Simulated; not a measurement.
# Simulated STM of Mo(100)-(3x1) missing row, part 2 of 3

Aim: Tersoff-Hamann images and vacuum spectra of Mo(100)-(3x1) missing row.

Plane-wave DFT, PBE, built-in PAW (the session's first sound run).

So far, work function, upper face (eV): step 2 (relaxation) 3.83.

### 3. Band densities for the images

This step: plane-wave DFT, PBE, built-in PAW; Tersoff-Hamann images.

In the Tersoff-Hamann model the current follows the density of the states between the Fermi level and the bias, at the tip's place. That density is a faint tail, so the mesh is dense, empty bands are added and converged tightly, and narrow windows give the spectrum.

Input file input.yaml:

```yaml
crystal:
  lattice:
    - [9.45, 0.0, 0.0]
    - [0.0, 3.15, 0.0]
    - [0.0, 0.0, 23.3]
  atoms:
    - { symbol: Mo, position: [1.7e-09, 0.0, 0.364806867] }
    - { symbol: Mo, position: [0.3333333317, 0.0, 0.364806867] }
    - { symbol: Mo, position: [0.6666666667, 0.0, 0.364806867] }
    - { symbol: Mo, position: [0.1666666667, 0.5, 0.4324034335] }
    - { symbol: Mo, position: [0.5000000017, 0.5, 0.4324034335] }
    - { symbol: Mo, position: [0.8333333317, 0.5, 0.4324034335] }
    - { symbol: Mo, position: [-0.0012162458, 0.0, 0.4986808195] }
    - { symbol: Mo, position: [0.3345495791, 0.0, 0.4986808195] }
    - { symbol: Mo, position: [0.6666666667, 0.0, 0.5015449551] }
    - { symbol: Mo, position: [0.1666666667, 0.5, 0.5686974837] }
    - { symbol: Mo, position: [0.4955641668, 0.5, 0.5681392066] }
    - { symbol: Mo, position: [0.8377691665, 0.5, 0.5681392066] }
    - { symbol: Mo, position: [-0.0036285982, 0.0, 0.6261108454] }
    - { symbol: Mo, position: [0.3369619315, 0.0, 0.6261108454] }
kpoints:
  mp_grid: { grid: [8, 20, 1] }
hamiltonian:
  xc: pbe
scf:
  occupations: { method: fermi_dirac, width: 0.05 }
  convergence: { dr2_threshold: 1.0e-09 }
  n_extra_bands: 28
efield:
  axis: 3
  dipole_correction: true
  ramp_position: 0.97
  ramp_width: 0.06
output:
  band_densities:
    - { e_range: [-0.3, 0] }
    - { e_range: [-1.0, 0] }
    - { e_range: [-2.0, 0] }
    - { e_range: [0, 0.3] }
    - { e_range: [0, 1.0] }
    - { e_range: [0, 2.0] }
    - { e_range: [-2.0, -1.8] }
    - { e_range: [-1.8, -1.6] }
    - { e_range: [-1.6, -1.4] }
    - { e_range: [-1.4, -1.2] }
    - { e_range: [-1.2, -1.0] }
    - { e_range: [-1.0, -0.8] }
    - { e_range: [-0.8, -0.6] }
    - { e_range: [-0.6, -0.4] }
    - { e_range: [-0.4, -0.2] }
    - { e_range: [-0.2, 0.0] }
    - { e_range: [0.0, 0.2] }
    - { e_range: [0.2, 0.4] }
    - { e_range: [0.4, 0.6] }
    - { e_range: [0.6, 0.8] }
    - { e_range: [0.8, 1.0] }
    - { e_range: [1.0, 1.2] }
    - { e_range: [1.2, 1.4] }
    - { e_range: [1.4, 1.6] }
    - { e_range: [1.6, 1.8] }
    - { e_range: [1.8, 2.0] }
  band_residual_tolerance: 0.0001
  dos: { projected: true, e_range: [-5, 4] }
  write_potential: true
  write_density: true
  volumetric_format: npy
```

Started as:

```bash
$ dft run input.yaml --threads 4 --pin off --max-ram 6144MiB --backend cpu --events-out ev --progress --plain --runs-dir out
```

Numbers of over 12 decimals in the logs are rounded to 6 here.

The program printed:

```text
[...]
Crystal: 14 atoms, lattice volume = 693.583 Å³
Basis set: ecut = 420 eV, 13573 PW (Γ)
Bands: 126, of which v1, the nominal top of the filled ones, is band 98 counted from 1 (97 counted from 0)
Symmetry: 4 space group operations
[...]
k-points: 55 of 160
[...]
SCF iter   1: F=—  HF=-69371.657505 eV  |F-HF|=—  |Δ(HF+E_count)|=         —  Δρ=6.11e-3  dr2=8.63e-1  ethr=1.77e-3  p=0.054 e·Å  D=1.40e-2 V/Å  ΔV_dip=-0.33 eV  dr2_dipole=3.05e-4  V_vac-E_F(+/−)=3.75/4.08 eV  ⟨swp⟩=9.1  Hψ=32262  notcnv=0  defer=69
[...]
SCF iter  11: F=-69371.607257 eV  HF=-69371.607257 eV  |F-HF|=8.73e-11  |Δ(HF+E_count)|=   4.00e-9  Δρ=2.03e-7  dr2=6.56e-10  ethr=1.00e-12  p=0.017 e·Å  D=4.45e-3 V/Å  ΔV_dip=-0.10 eV  dr2_dipole=6.46e-12  V_vac-E_F(+/−)=3.85/3.95 eV  ⟨swp⟩=17.3  Hψ=25968  notcnv=0
SCF 1 converged in 11 iterations: F = -69371.607257 eV  dr2 = 6.56e-10
[...]
NSCF: frozen V_eff on 54 k-points
efield: sawtooth ramp at fractional position 0.9700 (kept from the solve that this one continues, or follows in the run), width 0.0600; the density the first Hamiltonian is built on has a dipole p = 0.017 e·Å; the dipole correction subtracts the counter field D = 4.45e-3 V/Å, which shifts the + side's vacuum level by -0.10 eV against the − side's; the planar-averaged density in the ramp window peaks in size at 8.2e-7 e/Å³
[...]
SCF converged after 11 iterations
Free energy (F): -69371.607257 eV
[...]
Internal energy: -69371.464744 eV  (E = F + TS)
E sigma→0 (E₀):  -69371.536001 eV
Entropy (-TS):   -0.142513 eV (-10.179 meV/atom)
Fermi energy:    4.027154 eV
Dipole field:    D = 0.004454 V/Å  (p = 0.017071 e·Å, saw-weighted, corrected)
Work function:   Φ+ = 3.8490 eV   Φ− = 3.9528 eV
[...]
--- Band table (eV; the first three rows and the last of 55) ---
  k-point 0: bands = [... 94 lower, 3.4455, 3.7392, 3.7533, 3.9481, 3.9613, 3.9890, 4.1429, 4.2415, ... 24 higher]
  k-point 1: bands = [... 94 lower, 3.4489, 3.7134, 3.7647, 3.8763, 3.9229, 4.0646, 4.1031, 4.2968, ... 24 higher]
  k-point 2: bands = [... 94 lower, 3.4423, 3.6248, 3.7664, 3.8326, 3.9408, 4.0380, 4.2000, 4.2410, ... 24 higher]
  k-point 54: bands = [... 94 lower, 3.7649, 4.1539, 4.2753, 4.3852, 4.3987, 4.4843, 4.9991, 5.1566, ... 24 higher]
--- Band densities, each state counted as filled ---
  window                                       electrons  max residual (eV)  cut levels
  e_range: [-0.3, 0]                            5.125000             4.8e-6           0
  e_range: [-1, 0]                             16.337500             4.8e-6           0
  e_range: [-2, 0]                             33.100000             4.8e-6           0
  e_range: [0, 0.3]                             4.487500             4.7e-5           0
  e_range: [0, 1]                              15.987500             4.7e-5           0
  e_range: [0, 2]                              39.450000             3.6e-5           0
  e_range: [-2, -1.8]                           3.762500             1.5e-6           0
  e_range: [-1.8, -1.6]                         3.450000             1.8e-6           0
  e_range: [-1.6, -1.4]                         3.300000             1.5e-6           0
  e_range: [-1.4, -1.2]                         3.125000             1.8e-6           0
  e_range: [-1.2, -1]                           3.125000             1.6e-6           0
  e_range: [-1, -0.8]                           2.850000             2.1e-6           0
  e_range: [-0.8, -0.6]                         3.487500             1.8e-6           0
  e_range: [-0.6, -0.4]                         3.500000             2.4e-6           0
  e_range: [-0.4, -0.2]                         2.800000             2.1e-6           0
  e_range: [-0.2, 0]                            3.700000             4.8e-6           0
  e_range: [0, 0.2]                             3.025000             4.7e-5           0
  e_range: [0.2, 0.4]                           2.675000             4.7e-5           0
  e_range: [0.4, 0.6]                           3.150000             4.7e-5           0
  e_range: [0.6, 0.8]                           3.075000             3.5e-5           0
  e_range: [0.8, 1]                             4.062500             3.5e-5           0
  e_range: [1, 1.2]                             4.237500             3.5e-5           0
  e_range: [1.2, 1.4]                           5.137500             3.5e-5           0
  e_range: [1.4, 1.6]                           5.487500             3.5e-5           0
  e_range: [1.6, 1.8]                           4.087500             3.3e-5           0
  e_range: [1.8, 2]                             4.512500             2.8e-5           0
```

It took 4.3 min on 4 threads of Intel Xeon Platinum 8488C (Sapphire Rapids), shared host; peak memory 5.4 GiB.

This step gave:

| Property | Result |
| --- | --- |
| energy at zero smearing | -69371.5360 eV |
| work function, upper face | 3.849 eV |
| work function, lower face | 3.953 eV |
| dipole along the normal | 0.01707 e·Å |
| decay constant at -0.3 V | 1.001 Å⁻¹ |
| decay constant at -1 V | 1.049 Å⁻¹ |
| decay constant at -2 V | 1.071 Å⁻¹ |
| decay constant at +0.3 V | 0.9600 Å⁻¹ |
| decay constant at +1 V | 0.9150 Å⁻¹ |
| decay constant at +2 V | 0.9008 Å⁻¹ |
| step between the vacuum levels | -0.1038 eV |

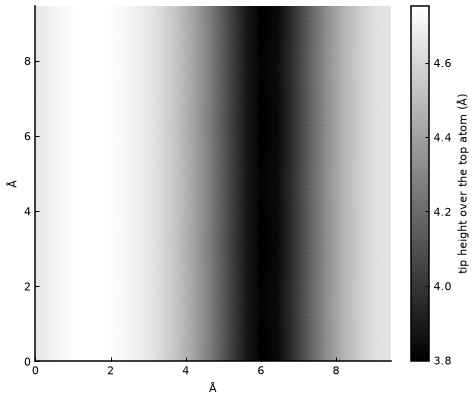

Tip height over the top atom over a1 and a2. Constant current at the density 1.710e-05 e/Å^3, sample bias +0.3 V. The cell is repeated, with its origin at the lower left corner.

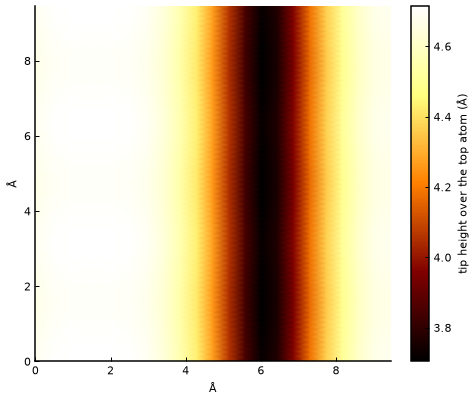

Tip height over the top atom over a1 and a2. Constant current at the density 1.016e-04 e/Å^3, sample bias +1 V. The cell is repeated, with its origin at the lower left corner.

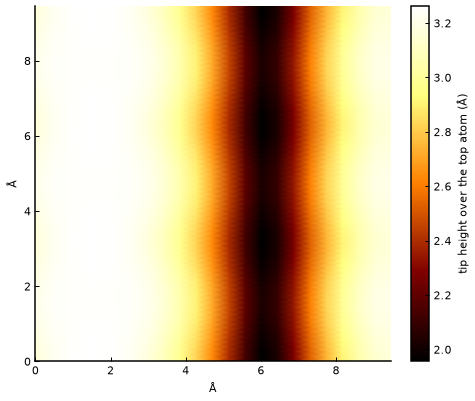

Tip height over the top atom over a1 and a2. Constant current at the density 5.967e-04 e/Å^3, sample bias -1 V. The cell is repeated, with its origin at the lower left corner.

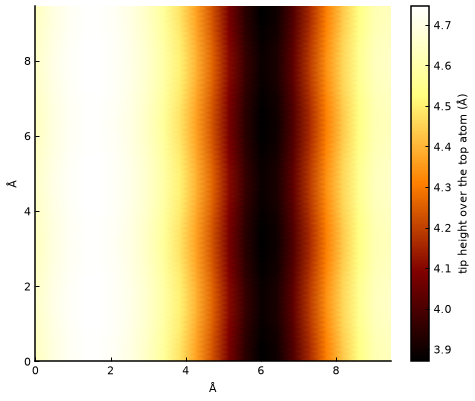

Tip height over the top atom over a1 and a2. Constant current at the density 2.989e-05 e/Å^3, sample bias -2 V. The cell is repeated, with its origin at the lower left corner.

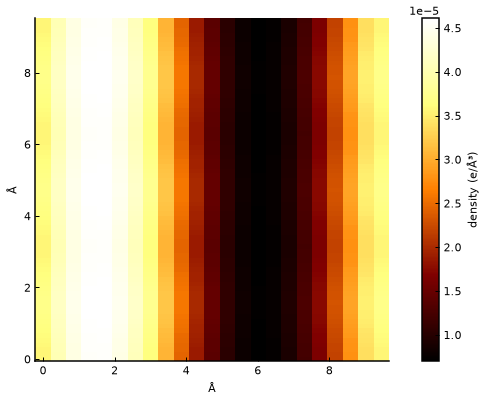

Density over a1 and a2. Constant height 4.5 Å over the top atom, sample bias -1 V. The cell is repeated, with its origin at the lower left corner.

The local density of states 4 A over the top atom by energy, zero at the Fermi level; values in e/(Å³ eV):

```tsv
energy (eV)	mean over the cell	over Mo (atom 13)
-1.90	5.4e-6	7.4e-6
-1.70	8.0e-6	1.1e-5
-1.50	8.2e-6	1.1e-5
-1.30	1.8e-5	2.3e-5
-1.10	2.2e-5	2.6e-5
-0.90	2.4e-5	2.9e-5
-0.70	4.4e-5	5.8e-5
-0.50	5.8e-5	7.9e-5
-0.30	7.2e-5	9.5e-5
-0.10	1.8e-4	2.6e-4
0.10	1.1e-4	1.5e-4
0.30	1.8e-4	2.6e-4
0.50	2.1e-4	3.0e-4
0.70	4.1e-4	6.2e-4
0.90	3.8e-4	5.8e-4
1.10	2.6e-4	4.2e-4
1.30	5.8e-4	9.9e-4
1.50	3.2e-4	5.2e-4
1.70	2.1e-4	3.2e-4
1.90	2.8e-4	4.5e-4
```

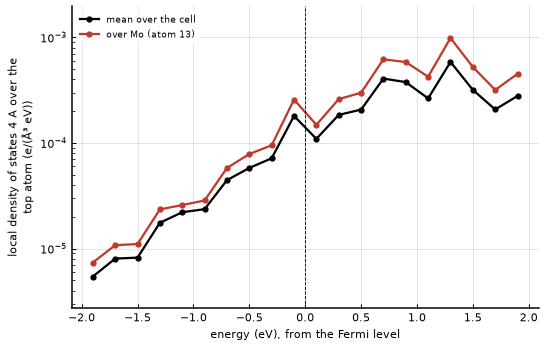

Local density of states 4 A over the top atom, plotted against energy.

States from 0 to 1 eV. Planar mean of the window's density against height over the top atom:

```tsv
height over the top atom (Å)	planar mean of the window's density (e/Å³)
1.50	0.0172
1.75	0.0120
2.00	0.00816
2.25	0.00546
2.50	0.00361
2.75	0.00236
3.00	0.00153
3.25	9.9e-4
3.50	6.4e-4
3.75	4.1e-4
4.00	2.6e-4
4.25	1.6e-4
4.50	1.0e-4
4.75	6.3e-5
5.00	3.9e-5
5.25	2.4e-5
5.50	1.5e-5
5.75	9.4e-6
6.00	5.8e-6
6.25	3.6e-6
6.50	2.2e-6
6.75	1.3e-6
7.00	8.3e-7
```

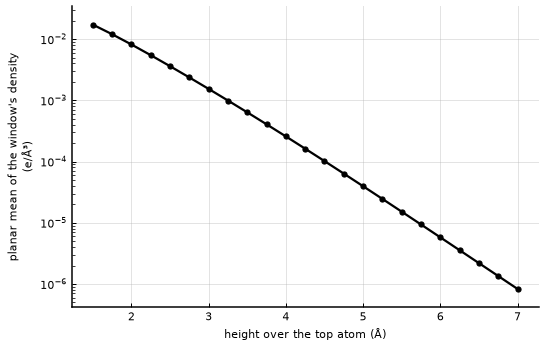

Planar mean of the window's density, plotted against height over the top atom.

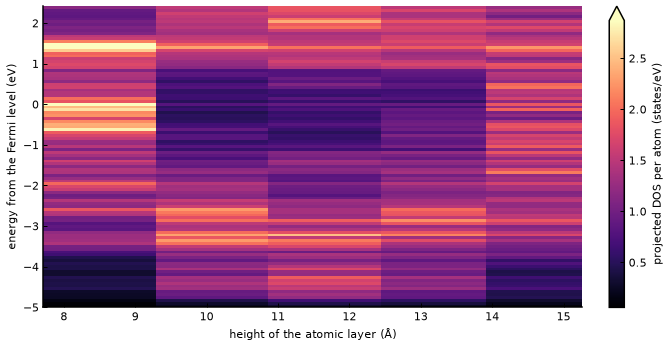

Projected DOS per atom over height of the atomic layer and energy from the Fermi level. Layers: Mo3 Mo3 Mo3 Mo3 Mo2 from below.

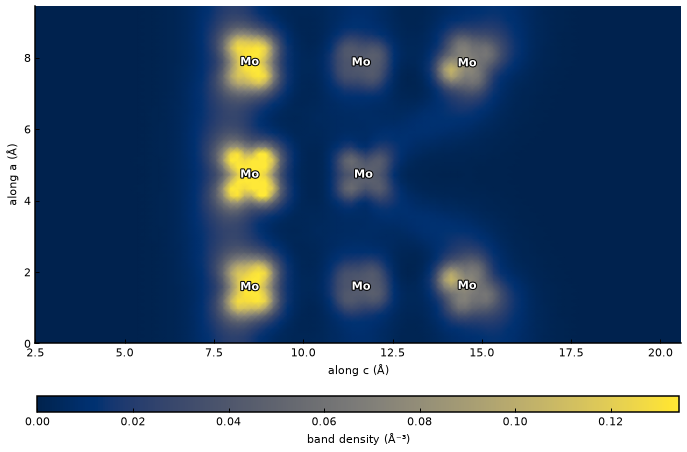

Band density in the ca plane at fractional y = 0.000, with atoms of Mo within 0.2 Å of it. The map starts off the cell's origin, so that atoms lie inside it. The far vacuum is left out of the map.

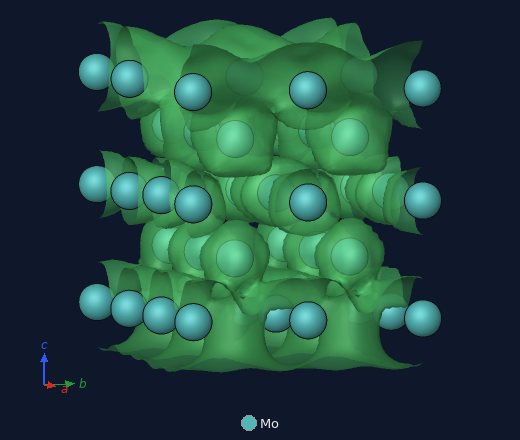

Surface of band density = 0.014 Å⁻³, which holds about 70 % of the integral of its size. 1×2×1 cells are drawn.

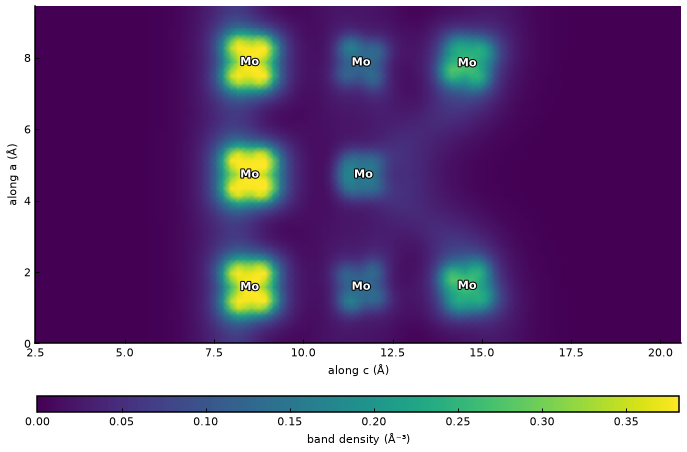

Band density in the ca plane at fractional y = 0.000, with atoms of Mo within 0.2 Å of it. The map starts off the cell's origin, so that atoms lie inside it. The far vacuum is left out of the map.

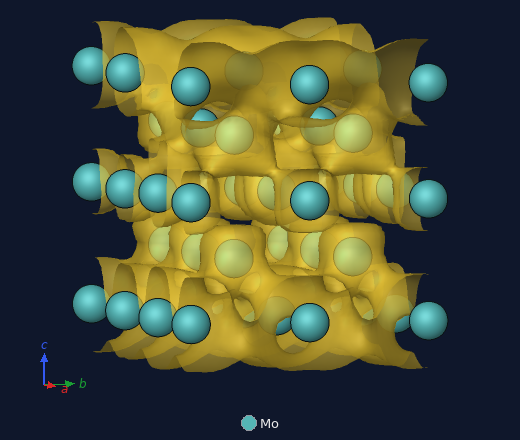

Surface of band density = 0.048 Å⁻³, which holds about 70 % of the integral of its size. 1×2×1 cells are drawn.

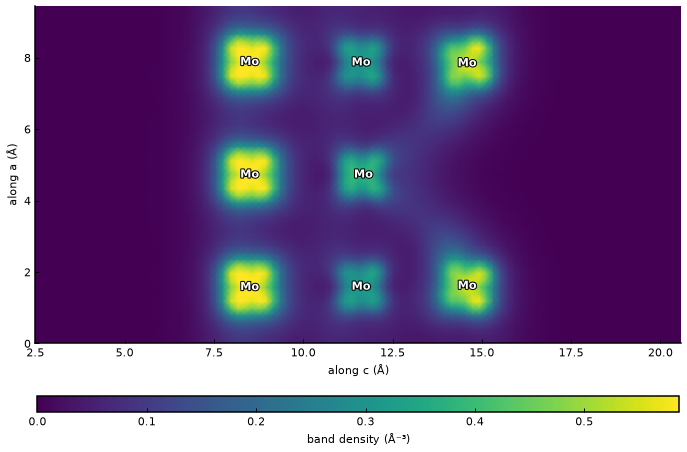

Band density in the ca plane at fractional y = 0.000, with atoms of Mo within 0.2 Å of it. The map starts off the cell's origin, so that atoms lie inside it. The far vacuum is left out of the map.

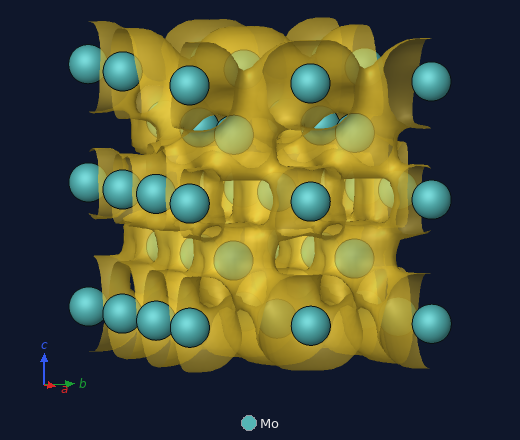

Surface of band density = 0.096 Å⁻³, which holds about 70 % of the integral of its size. 1×2×1 cells are drawn.

By hand: a state at energy E under a flat barrier decays with κ = 0.512 √(barrier in eV) Å⁻¹. For the window at +0.3 V the mean barrier is 3.85 − (+0.15) = 3.70 eV, so κ = 0.99 Å⁻¹ for states at the zone centre; the fit gives 0.96 Å⁻¹. It is smaller, as where the barrier has not reached its full height so near the surface.

Over the biases and setpoints the corrugation runs from 0.88 to 1.8 Å.

[end of part 2 of 3]

[Logs are printed without paths, hosts, clocks, repeated set-up lines and the standing remarks that a program may print on its own settings, such as how far it seeks lower states.]

[Hosts, paths, dates, database ids (printed as entryN), source tags and the programs' standing remarks are cut or masked in the printed files.]
